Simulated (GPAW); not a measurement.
# free-standing square Fe monolayer, spacing 2.671 A: exchange couplings by hand from total energies

Can a spin model with one coupling foretell the energy of a further order of free-standing square Fe monolayer, spacing 2.671 A?

Method: PBE; plane waves with GPAW's PAW setups, scalar-relativistic, in GPAW 26.7.0.

### Step 1. The starting structure

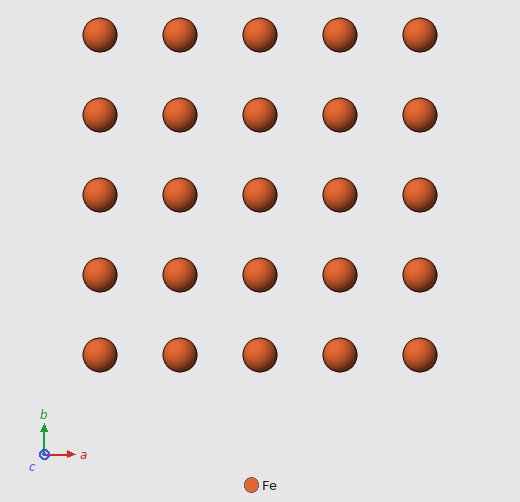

The cell as given, from above (iron orange). 4×4×1 cells are drawn. Some periodic images of atoms are drawn too.

The cell holds 1 atom: 1 Fe. Cell: a = 2.671 Å, b = 2.671 Å, c = 14.000 Å, α = 90.0°, β = 90.0°, γ = 90.0°. model lattice. Vacuum lies along c.

### Step 2. The parallel order

All energies count from this run.

Input file order1.py:

```python
import json
import numpy as np
from ase import Atoms
from ase.parallel import paropen, parprint
from gpaw import GPAW

atoms = Atoms(['Fe'],
    cell=[[2.671, 0.0, 0.0],
         [0.0, 2.671, 0.0],
         [0.0, 0.0, 14.0]],
    scaled_positions=[[0.0, 0.0, 0.5]],
    pbc=True,
    magmoms=[2.8])
atoms.calc = GPAW(mode={'name': 'pw', 'ecut': 550},
    xc='PBE',
    kpts={'size': (10, 10, 1), 'gamma': True},
    occupations={'name': 'fermi-dirac', 'width': 0.1},
    convergence={'density': 1e-05, 'energy': 1e-05},
    maxiter=200,
    txt='order1.txt')
e = atoms.get_potential_energy(force_consistent=True)
res = {'free_energy': e, 'energy_sigma0': atoms.get_potential_energy(), 'fermi_energy': atoms.calc.get_fermi_level()}
res['moments'] = atoms.get_magnetic_moments().tolist()
res['total'] = atoms.get_magnetic_moment()
parprint('site moments (muB):', np.round(res['moments'], 3))
parprint(f"total moment: {res['total']:.3f} muB")
parprint(f'free energy: {e:.6f} eV')
atoms.calc.write('order1.gpw')
n = atoms.calc.get_pseudo_density()
up, down = (atoms.calc.get_pseudo_density(spin=i) for i in (0, 1))
np.savez('grids.npz', density=n, spin=up - down)
with paropen('results.json', 'w') as f:
    json.dump(res, f)
```

On the command line:

```console
> OMP_NUM_THREADS=1 python3 order1.py > order1.log
```

The program printed:

```text
site moments (muB): [3.034]
total moment: 3.215 muB
free energy: -6.769967 eV

--- order1.txt ---
Input parameters:
  mode=PW(ecut=550),
  convergence={'density': 1e-05, 'energy': 1e-05},
  kpts=MonkhorstPack(size=(10, 10, 1), gamma=True),
  maxiter=200,
  occupations=Occupations(name='fermi-dirac', width=0.1),
  xc=XC(name='PBE')

Diagonalizing LCAO Hamiltonian
Converting LCAO to pw mode
   .------.
  /|      |
[...]
|          3 |        -4.192 |     1.000 |        -1.626 |     0.002 |
|          4 |        -4.192 |     1.000 |        -1.209 |     0.000 |
|          5 |        -3.735 |     1.000 |        -1.209 |     0.000 |
|          6 |        -1.992 |     0.056 |        -0.244 |     0.000 |
|          7 |         1.350 |     0.000 |         1.445 |     0.000 |
|          8 |         2.468 |     0.000 |         2.469 |     0.000 |

No gap
No difference between direct/indirect transitions


[key lines of the parts left out:]
Free energy:      -6.769967
Converged in 13 steps
dipole moment: (-6.458023, -6.458023, -0.000069)  # |e|*Ang
Fermi level: -2.275
```

Wall time 15 s (1 MPI rank of Arm Neoverse V2, shared host); peak memory 0.19 GiB.

Spin moment in the augmentation sphere by atom:

```tsv
atom	spin moment in the augmentation sphere (μB)
Fe1	3.03
```

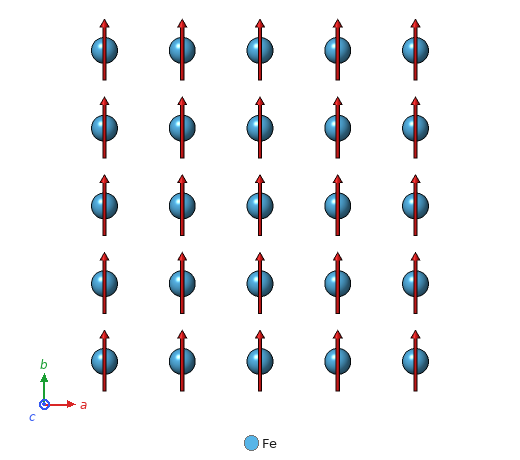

Spin moment in the augmentation sphere as arrows, the longest 3.03 μB. Up and down stand for the sign. Arrows give size and sign along the axis of quantisation, drawn up and down the page. 4×4×1 cells are drawn. Some periodic images of atoms are drawn too.

Read from the output:

```
magnetization : 3.215 μB
final state   : ferromagnetic
```

After 13 cycles the largest moment stands at 3.03 μB.

### Step 3. The orders used for the fit

The other orders were run with the same settings, on meshes that hold the same points. Free energies (smearing 0.1 eV, its entropy term included) are divided by the number of Fe atoms; q is in fractions of the reciprocal vectors of the first run's cell.

```tsv
order	atoms	mesh	free energy (eV)	eV per Fe	largest moment (μB)
F +	1	10×10×1	-6.7700	-6.7700	3.03
AF q=(1/2,1/2,0) +-	2	5×10×1	-13.0012	-6.5006	2.89
```

### Step 4. Counting neighbours

With E = −Σ J e_i·e_j over ordered pairs of unit vectors, turning a neighbour from parallel to opposed costs 2J a Fe atom. So an order lies 2 Σ n J over the parallel one, n being the opposed neighbours in each shell.

```tsv
shell	distance (Å)	neighbours	opposed in AF q=(1/2,1/2,0) +-	opposed in AF q=(0,1/2,0) +-
J1	2.67	4	4	2
J2	3.78	4	0	4
```

Only J1 is kept.

### Step 5. Solving

```
2 × 4 × J1 = +269.34 meV    (AF q=(1/2,1/2,0) +-)
J1 = +33.67 meV
```

### Step 6. The test

The couplings now give the orders that were left out:

```
2 × 2 × (+33.67) = +134.68 meV    (AF q=(0,1/2,0) +-)
```

The runs themselves:

```tsv
order	atoms	mesh	free energy (eV)	eV per Fe	largest moment (μB)	over the parallel order (meV)	foretold (meV)
AF q=(0,1/2,0) +-	2	10×5×1	-13.1879	-6.5939	2.93	+176.03	+134.68
```

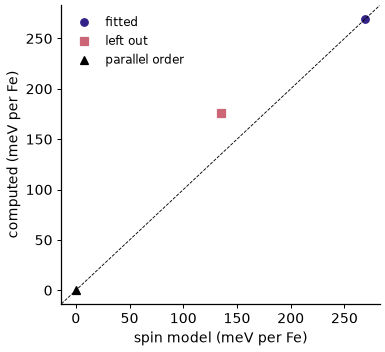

Computed energies of the orders against the model; the dashed line marks agreement.

### Step 7. One more shell

The miss asks for the next shell, which takes one more order into the fit and leaves none for a test.

```
2 × 4 × J1 = +269.34 meV    (AF q=(1/2,1/2,0) +-)
2 × 2 × J1 + 2 × 4 × J2 = +176.03 meV    (AF q=(0,1/2,0) +-)
J1 = +33.67 meV
J2 = +5.17 meV
```

### Step 8. What came out

```
J1 (Fe–Fe at 2.67 Å)                : 33.7 meV
largest miss on the orders left out : 41 meV
J1 with 2 shells                    : 33.7 meV
J2 with 2 shells                    : 5.17 meV
```

The model misses the order left out by 41 meV, 15 % of the span of the orders, so it holds only roughly. With the next shell added the couplings are J1 = +33.67 and J2 = +5.17 meV, untested. The first dropped shell that the test feels is J2 at 3.78 Å. The site moments spread by 4.7 % over the orders. In a metal couplings reach far, and the mesh was not tested. The couplings are effective ones: further shells with opposed neighbours are folded into them or show in the miss. No mean-field temperature is given: it needs a model that holds, an unfrustrated order and couplings in all three dimensions.

[Logs and program files are shortened in this print: banners, set-up blocks, solver, clock and traceback lines can be left out without a mark of their own.]

[Logs are printed without paths, hosts, clocks, repeated set-up lines and the standing remarks that a program may print on its own settings, such as how far it seeks lower states.]

[Hosts, paths, dates, database ids (printed as entryN), source tags and the programs' standing remarks are cut or masked in the printed files.]

[Where a cell is said to come from a database of computed structures, the database is the Materials Project.]
